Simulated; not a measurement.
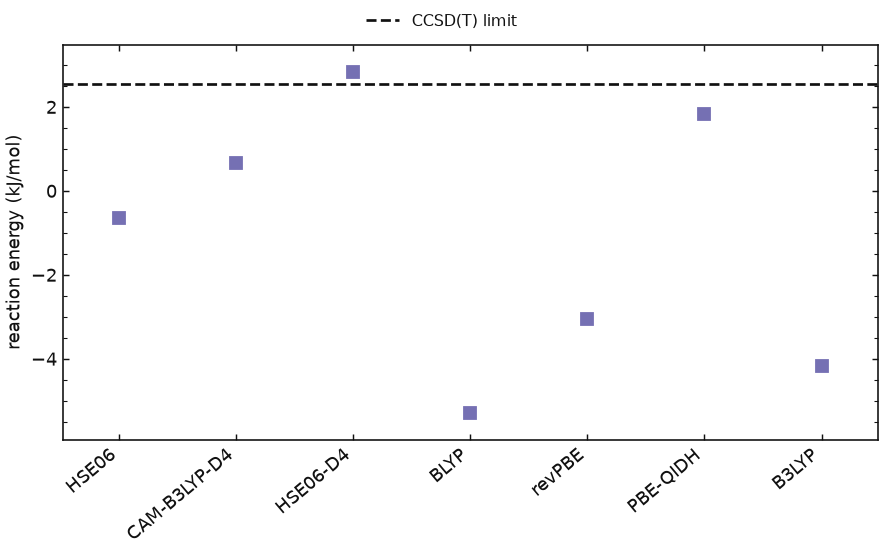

Electronic reaction energy of BSi₂NH₈ (BN([SiH3])[SiH3]) + BNH₄ (BN) → BSiNH₆ (BN[SiH3]) + BSiNH₆ (BN[SiH3]) (SMILES in brackets) at several levels (functionals in def2-TZVPP unless a basis is named), isolated molecules at PBE0-D4 triple-zeta geometries, minima by their frequencies, no zero-point or thermal terms. The line is frozen-core CCSD(T) at the basis limit (MP2 extrapolated from triple and quadruple zeta, plus CCSD(T) less MP2 in a smaller set). PBE-QIDH holds a correlation term that converges slowly with the basis, so part of the distance to the limit is basis error. No dispersion term is added to HSE06, BLYP, revPBE, PBE-QIDH and B3LYP.

What range do the values span, the line included?

From −5.3 kJ/mol (BLYP) to 2.8 kJ/mol (HSE06-D4).

Give the values.

| level | kJ/mol | less CCSD(T) limit |
| --- | --- | --- |
| HSE06 | −0.6 | −3.2 |
| CAM-B3LYP-D4 | 0.7 | −1.9 |
| HSE06-D4 | 2.8 | 0.3 |
| BLYP | −5.3 | −7.8 |
| revPBE | −3.1 | −5.6 |
| PBE-QIDH | 1.8 | −0.7 |
| B3LYP | −4.2 | −6.7 |
| CCSD(T) limit | 2.5 | 0.0 |
